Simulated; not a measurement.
# Convergence of a linear-scaling basis for twisted 1T-SnS2/1T-ZrS2 bilayer, 38.21° (42 atoms), part 3 of 3

Wanted: errors and times of a linear-scaling basis for twisted 1T-SnS2/1T-ZrS2 bilayer, 38.21° (42 atoms). A setting counts as converged where the r.m.s. difference of forces stays under 1 % of the r.m.s. force.

Kohn-Sham DFT, PBE+D4, PAW (set soft_2), plane waves.

The cell: 7 Sn, 28 S and 7 Zr. Beside vacuum, support functions can miss their usual error bounds without a warning.

So far. Step 11 (Support functions medium, radius 6.47 Å): Forces differ from the reference by 0.75 meV/Å r.m.s., 0.68 % of their size, within a tolerance of 1 %; the energy by -0.76 meV/atom. It took 7.7 min and 16 cycles; the reference's time can't be set against it, since the two runs asked for unlike analyses. The two runs also began from different starting densities, which bears on cycles and time.

## 13. The ladder side by side

Each row is set against the plane-wave reference (Kohn-Sham DFT, PBE+D4, PAW (set soft_2), plane waves; r.m.s. force component 0.109 eV/Å). Energies are set beside the reference only for runs with its functional, potentials and electron count. Times are for 4 threads of Arm Neoverse V2, shared host. The reference's time includes the DOS and grids, which some other runs skip.

```tsv
run	Δ force, r.m.s. (meV/Å)	share of r.m.s. force (%)	Δ energy (meV/atom)	Δ gap (eV)	cycles	time	host memory (GiB)
reference	-	-	-	-	9	2.2 min	6.2
support functions medium	0.605	0.553	-0.754	1.0e-4	16	2.8 min	3.5
support functions low	0.656	0.601	-0.755	1.0e-4	15	2.5 min	3.4
support functions high	0.659	0.604	-0.720	1.0e-4	20	6.4 min	5.5
support functions medium, radius 4.18 Å	0.612	0.560	-0.751	1.0e-4	16	2.5 min	3.4
support functions medium, radius 4.53 Å	0.672	0.615	-0.758	1.0e-4	16	2.6 min	3.7
support functions medium, radius 4.83 Å	0.7	0.641	-0.758	1.0e-4	16	2.9 min	3.9
support functions medium, radius 5.17 Å	0.713	0.653	-0.758	2.0e-4	16	3.4 min	4.3
support functions medium, radius 5.82 Å	0.751	0.688	-0.759	2.0e-4	16	5.4 min	5.1
support functions medium, radius 6.47 Å	0.748	0.684	-0.759	2.0e-4	16	7.7 min	5.9
hamiltonian.hubbard.double_counting = "fll" and hamiltonian.hubbard.sites = [{"species": "Zr", "l": "d", "u_eff": 4.0}]	80.7	73.8	-	0.256	12	2.5 min	5.7
```

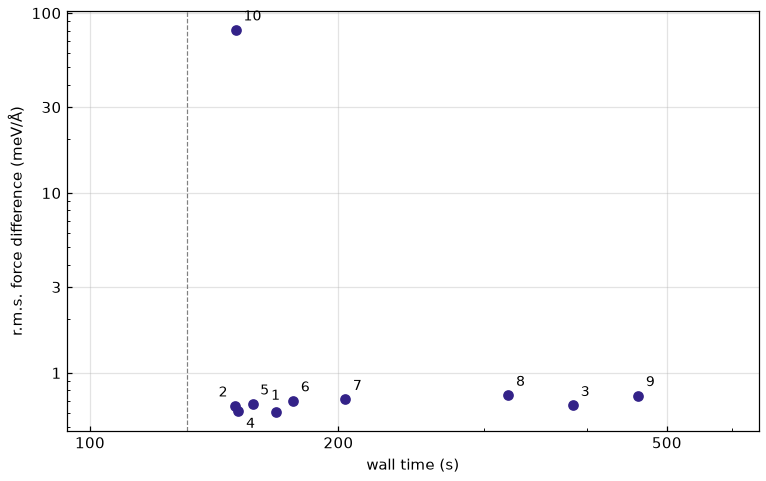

Force difference from the reference against wall time; the dashed line marks the reference's time. Points: 1 support functions medium; 2 support functions low; 3 support functions high; 4 support functions medium, radius 4.18 Å; 5 support functions medium, radius 4.53 Å; 6 support functions medium, radius 4.83 Å; 7 support functions medium, radius 5.17 Å; 8 support functions medium, radius 5.82 Å; 9 support functions medium, radius 6.47 Å; 10 hamiltonian.hubbard.double_counting = "fll" and hamiltonian.hubbard.sites = [{"species": "Zr", "l": "d", "u_eff": 4.0}].

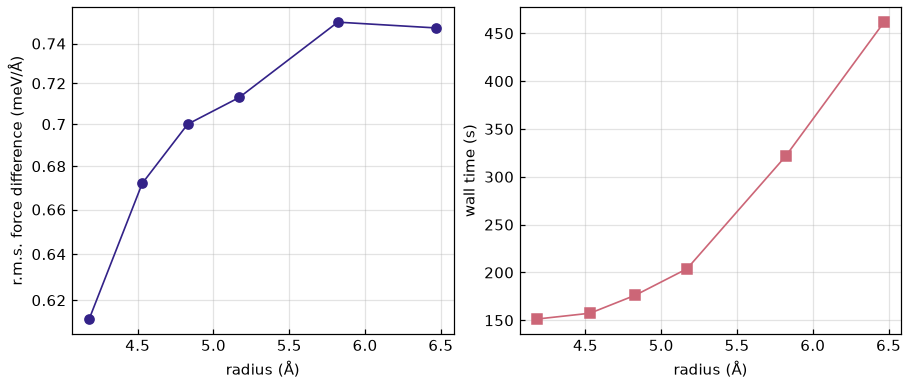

Force difference and time against the radius.

## 14. The reference in detail

The comparisons rest on this run, so its electronic structure is set out here.

Length of the force by element:

```tsv
element	coordination	atoms	mean length of the force (eV/Å)	spread	least	most
S	all	28	0.156	0.0711	0.031	0.369
Sn	all	7	0.175	0.0538	0.119	0.274
Zr	all	7	0.242	0.0741	0.141	0.349
```

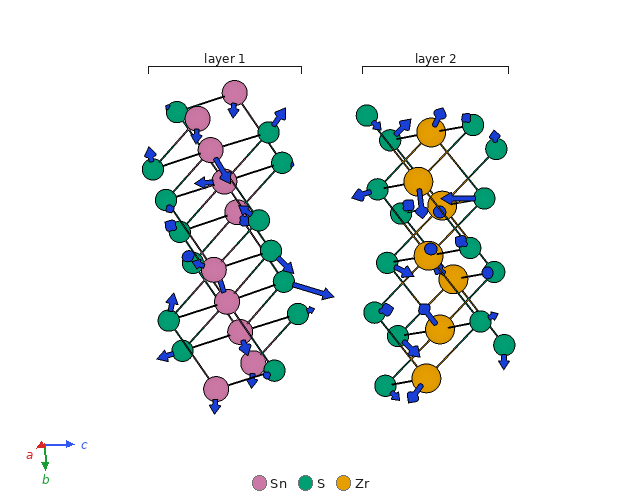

Forces as arrows; the longest in the cell is 0.369 eV/Å. Some periodic images of atoms are drawn too.

Intrinsic-atomic-orbital charges by element:

```tsv
element	coordination	atoms	mean charge (e)	spread	least	most
S	all	28	-0.386	0.0069	-0.399	-0.372
Sn	all	7	0.77	0.0016	0.767	0.772
Zr	all	7	0.776	0.0047	0.768	0.783
```

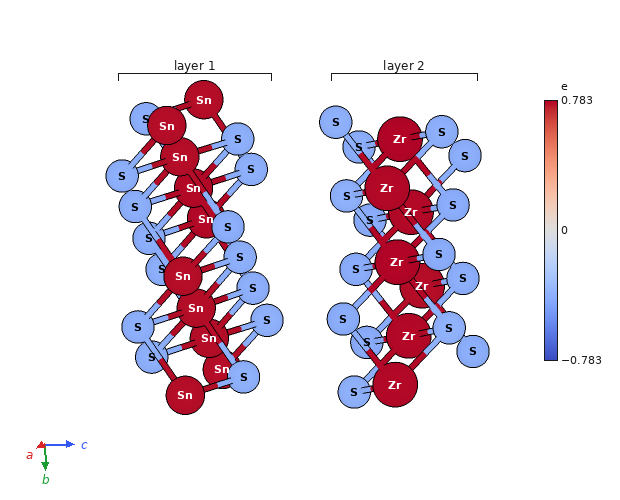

Atoms coloured by intrinsic-atomic-orbital charge. Some periodic images of atoms are drawn too.

By region:

```tsv
region	atoms	mean length of the force (eV/Å)	net charge (e)
layer 1	21	0.153	0.02
layer 2	21	0.194	-0.02
```

States in the cell by windows of 1 eV, zero at the Fermi level; the larger projections on atomic orbitals stand beside the total:

```tsv
from (eV)	to (eV)	total	S p	layer 2	layer 1	Zr d	Sn s	Sn p
-18	-14	0.0	0.0	0.0	0.0	0.0	0.0	0.0
-14	-13	4.2	0.2	0.0	4.2	0.0	1.0	0.5
-13	-12	10.7	0.3	2.5	8.2	0.0	0.7	1.8
-12	-11	40.5	0.3	24.9	15.5	2.5	0.3	2.0
-11	-10	0.5	0.0	0.5	0.0	0.0	0.0	0.0
-10	-8	0.0	0.0	0.0	0.0	0.0	0.0	0.0
-8	-7	4.0	1.5	0.0	4.0	0.0	2.2	0.0
-7	-6	5.8	2.1	0.0	5.8	0.0	2.7	0.0
-6	-5	4.2	1.7	0.0	4.1	0.0	1.3	0.0
-5	-4	10.9	6.8	2.3	8.5	0.6	0.0	2.7
-4	-3	31.4	21.4	20.9	10.2	4.9	0.1	2.5
-3	-2	44.3	31.6	28.3	15.6	7.5	0.1	3.1
-2	-1	34.9	30.2	18.4	16.1	2.3	0.1	1.0
-1	0	32.2	30.2	13.0	18.9	1.0	0.0	0.3
0	1	0.2	0.2	0.2	0.0	0.0	0.0	0.0
1	2	16.5	4.8	11.5	4.4	8.9	1.7	0.1
2	3	21.1	7.9	11.4	9.0	8.6	3.3	0.3
3	4	18.6	2.5	17.9	0.3	15.1	0.0	0.2
```

With fixed occupations the program's Fermi level is the highest filled level; weight inside the gap is the broadening of levels at its edges.

Between -26 and -18 eV lie 70 more states.

The stored curve holds about 294 of the 350 electrons; the rest, give or take the few that broadening carries across the Fermi level, lie in deeper levels below its range.

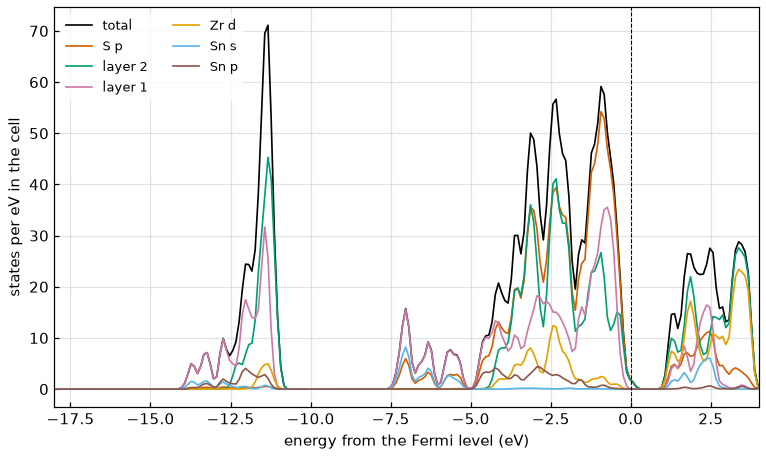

Total and projected density of states, with the broadening of the input.

The levels nearest the highest filled one (over half full), pooled over k-points and spins:

```tsv
level less the highest filled one (eV)	occupation
-0.329	2
-0.322	2
-0.300	2
-0.279	2
-0.0022	2
0	2
1.22	0
1.22	0
1.22	0
1.30	0
1.30	0
1.31	0
```

Planar average of the electrostatic potential energy along the normal, with the Fermi level as zero, after a running mean with a triangular window 4 Å wide at its base:

```tsv
height (Å)	potential energy (eV)
0.0	6.40
1.0	6.40
2.0	6.39
2.9	6.39
4.1	6.39
5.0	6.32
6.0	5.43
7.0	2.32
8.0	-1.63
8.9	-3.48
10.1	-3.45
11.0	-1.50
12.0	2.01
13.0	2.46
14.0	-1.79
15.0	-6.54
16.1	-7.68
17.1	-3.85
18.0	1.67
19.0	5.20
20.0	6.33
21.0	6.41
22.1	6.41
23.1	6.41
24.1	6.41
25.0	6.40
```

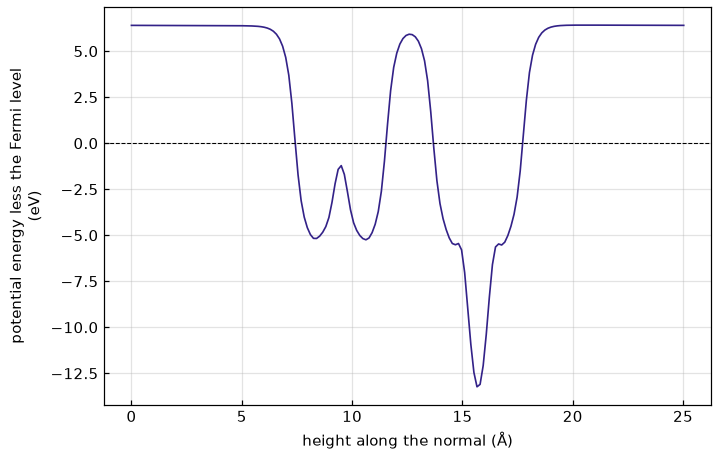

Planar average of the electrostatic potential energy; the dashed line is the Fermi level.

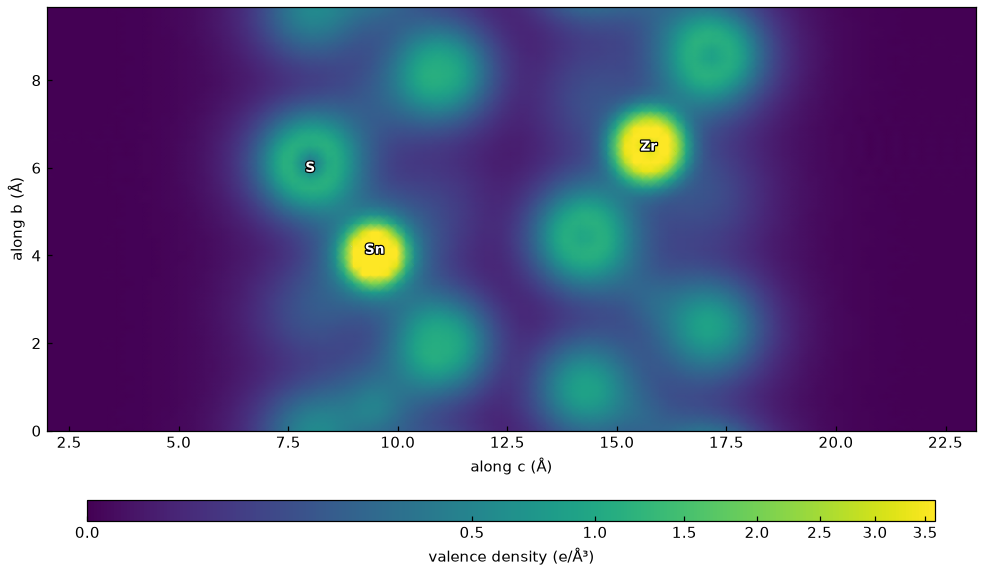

Valence density in the cb plane at fractional x = 0.120, with atoms of Sn and S and Zr within 0.2 Å of it. It is the smooth field of the valence electrons, not physical close to the nuclei. The colour scale is stretched toward low values. The far vacuum is left out of the map.

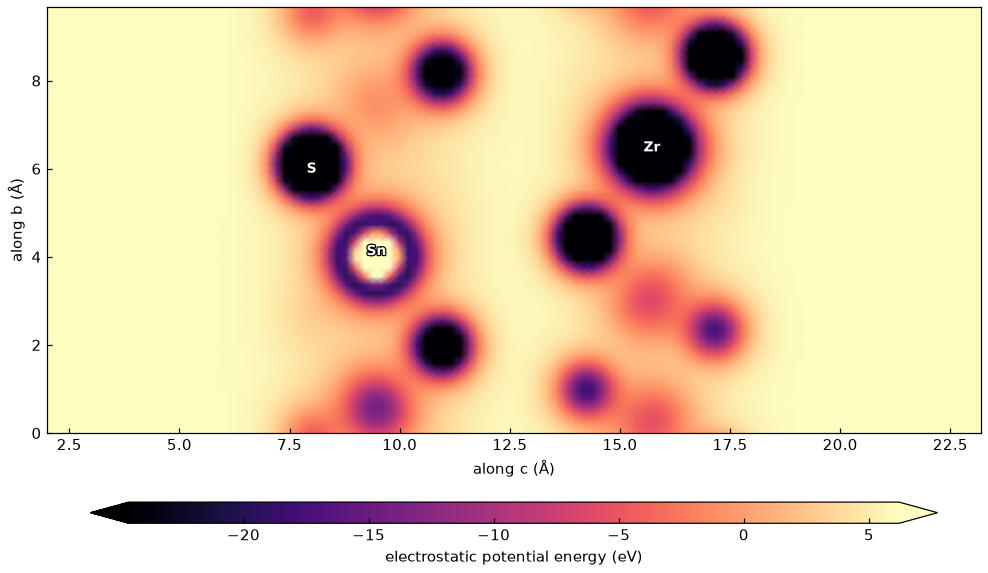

Electrostatic potential energy in the cb plane at fractional x = 0.120, with atoms of Sn and S and Zr within 0.2 Å of it. With pseudopotentials it is smooth inside the atoms' cores, unlike the true potential. The far vacuum is left out of the map.

Mean intrinsic-atomic-orbital charges: S -0.39, Sn +0.77, Zr +0.78 e. The largest share in the top eV of filled states is S p (95 % of the projected weight), and in the lowest eV of empty states Zr d (52 % of the projected weight). The potential stands 6.41 eV above the highest filled level over the upper face and 6.39 eV under the lower one, a reading of the ionisation potential at this level, but a rough one: there is no dipole correction, and the values are taken inside the vacuum, not at the faces.

## 15. Structure statistics

These statistics describe the geometry on which the runs were made.

Normalised to the volume that the atoms fill. g(r), total and by pair (bins of 0.2 Å):

```tsv
r (Å)	total	S-S	S-Sn	S-Zr	Sn-Sn	Sn-Zr	Zr-Zr
2.50	5.00	0.00	10.85	11.75	0.00	0.00	0.00
2.70	0.18	0.00	0.80	0.00	0.00	0.00	0.00
2.90	0.00	0.00	0.00	0.00	0.00	0.00	0.00
3.10	0.00	0.00	0.00	0.00	0.00	0.00	0.00
3.30	0.04	0.08	0.00	0.00	0.00	0.00	0.00
3.50	0.42	0.95	0.00	0.00	0.00	0.00	0.00
3.70	4.94	8.23	0.00	0.00	23.10	0.00	23.15
3.90	0.08	0.18	0.00	0.00	0.00	0.00	0.00
4.10	0.05	0.11	0.00	0.00	0.00	0.00	0.00
4.30	0.11	0.25	0.00	0.00	0.00	0.00	0.00
4.50	1.78	0.13	3.87	3.87	0.00	0.00	0.00
4.70	0.09	0.13	0.00	0.16	0.00	0.00	0.00
4.90	0.16	0.12	0.31	0.15	0.00	0.00	0.00
5.10	0.87	1.64	0.28	0.35	0.00	0.00	0.00
5.30	0.22	0.13	0.39	0.32	0.00	0.00	0.00
5.50	0.04	0.09	0.00	0.00	0.00	0.00	0.00
5.70	2.26	0.17	4.76	5.04	0.00	0.00	0.00
5.90	0.21	0.08	0.54	0.27	0.00	0.00	0.00
6.10	0.14	0.12	0.20	0.20	0.00	0.00	0.00
6.30	2.44	4.18	0.23	0.23	7.72	0.92	7.70
6.50	0.27	0.26	0.26	0.31	0.00	0.53	0.00
6.70	0.33	0.43	0.16	0.20	0.00	0.99	0.00
6.90	0.18	0.23	0.12	0.04	0.00	0.78	0.00
7.10	0.28	0.31	0.18	0.26	0.00	0.88	0.00
7.30	1.28	1.77	0.31	0.24	5.78	0.82	5.78
7.50	0.20	0.21	0.16	0.16	0.00	0.53	0.00
7.70	1.50	0.36	2.91	2.85	0.00	1.11	0.00
7.90	0.20	0.18	0.21	0.24	0.00	0.47	0.00
```

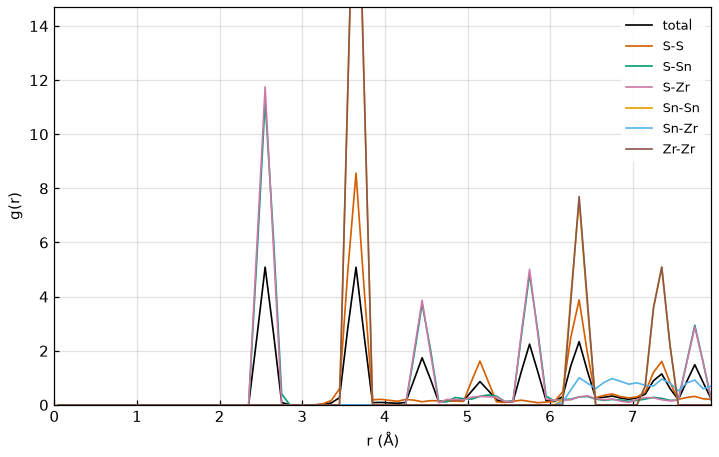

Pair distribution functions, lightly smoothed, with peaks cut at 14.

Bonds by pair of elements; cutoffs follow the first minimum of g(r), held within bounds set by covalent radii, and pairs that aren't listed don't count as bonded:

```tsv
pair A-B	cutoff (Å)	bonds	mean length (Å)	spread (Å)	shortest (Å)	B about A	A about B
S-Sn	3.02	42	2.58	0.014	2.56	1.5	6
S-Zr	3.28	42	2.57	0.015	2.54	1.5	6
```

How many atoms have how many bonded neighbours:

```tsv
element	mean	3	6
S	3	28	0
Sn	6	0	7
Zr	6	0	7
```

By these cutoffs all S atoms have 3, all Sn atoms have 6 and all Zr atoms have 6 bonded neighbours.

Local excerpt of 14 atoms (numbers count through the whole input) about S5, which bears the longest force; x, y, z are measured from there.

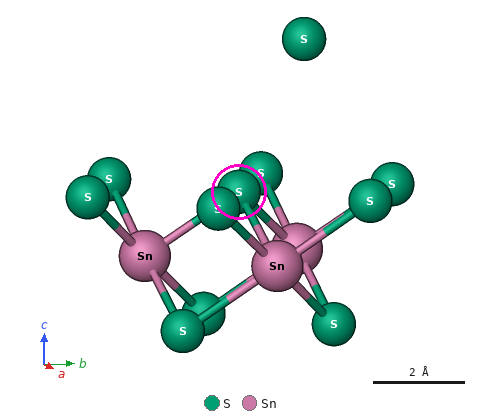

The atoms of the table, within 3.8 Å (arrows a, b, c point along x, y, z); some may hide others; the central atom is ringed.

```tsv
atom	x	y	z	distance (Å)	bonds	intrinsic-atomic-orbital charge (e)	Fx	Fy	Fz (eV/Å)
S5	0.00	0.00	0.00	0.00	3	-0.38	0.001	0.104	0.354
Sn4	-0.69	-1.99	-1.46	2.56	6	0.77	-0.101	0.077	0.048
Sn13	2.07	0.44	-1.45	2.56	6	0.77	0.063	-0.218	-0.064
Sn7	-1.38	1.61	-1.45	2.57	6	0.77	-0.069	0.135	0.035
S6	1.37	-1.56	-2.93	3.59	3	-0.39	0.119	-0.066	-0.072
S21	-2.06	-0.37	-2.93	3.60	3	-0.39	-0.133	-0.052	-0.061
S9	0.68	2.01	-2.93	3.62	3	-0.38	0.034	0.046	-0.145
S2	0.67	-3.57	0.03	3.63	3	-0.38	0.003	0.005	0.030
S17	-2.77	-2.36	0.04	3.64	3	-0.39	0.025	-0.084	-0.112
S11	3.45	-1.19	0.01	3.65	3	-0.38	0.004	0.140	0.143
S14	2.75	2.41	0.03	3.66	3	-0.38	0.057	0.024	-0.039
S20	-3.45	1.23	0.03	3.66	3	-0.38	-0.010	-0.022	0.071
S8	-0.70	3.63	0.02	3.70	3	-0.39	0.052	-0.159	0.113
S24	-0.72	1.63	3.30	3.76	3	-0.40	0.108	0.125	0.155
```

The column of bonds counts only the pairs S-Sn within 3.02 Å, S-Zr within 3.28 Å; other neighbours, such as metal atoms beside each other in a compound, aren't counted, and periodic images can show an atom twice.

## 16. Outcome

```yaml
free_energy_per_atom: -2303.9439 eV/atom
r_m_s_force_component: 0.1092 eV/Å
spacing_of_highest_filled_and_lowest_empty_level: 1.216 eV
potential_in_mid_vacuum_over_the_fermi_level: 6.401 eV
wall_time_of_the_11_dft_runs: 41 min
```

Against plane waves at 420 eV, the forces differ by 0.60 meV/Å (0.55 %) with support functions medium. Differences between support functions and plane waves include what basis error the plane-wave run still has. The force difference hardly changes among these support-function runs, which points to the basis of the plane-wave reference as its main source. As the radius goes from 4.18 to 6.47 Å, the force difference goes from 0.61 to 0.75 meV/Å, and the time from 2.5 min to 7.7 min.

Between filled and empty levels lie 1.22 eV (on the run's k-points); a semilocal functional narrows such gaps, while the missing spin–orbit coupling widens them for these heavy elements, so the errors pull opposite ways. The potential stands 6.41 eV above the highest filled level over the upper face and 6.39 eV under the lower one, a reading of the ionisation potential at this level, but a rough one: there is no dipole correction, and the values are taken inside the vacuum, not at the faces. Counting bonds as in the table, all S atoms have 3, all Sn atoms have 6 and all Zr atoms have 6 bonded neighbours.

**Limits.** The geometry was built by rule, was displaced at random and isn't relaxed at this level: its force components are 0.11 eV/Å r.m.s.

[Logs are printed without paths, hosts, clocks, repeated set-up lines and the standing remarks that a program may print on its own settings, such as how far it seeks lower states.]

[Hosts, paths, dates, database ids (printed as entryN), source tags and the programs' standing remarks are cut or masked in the printed files.]
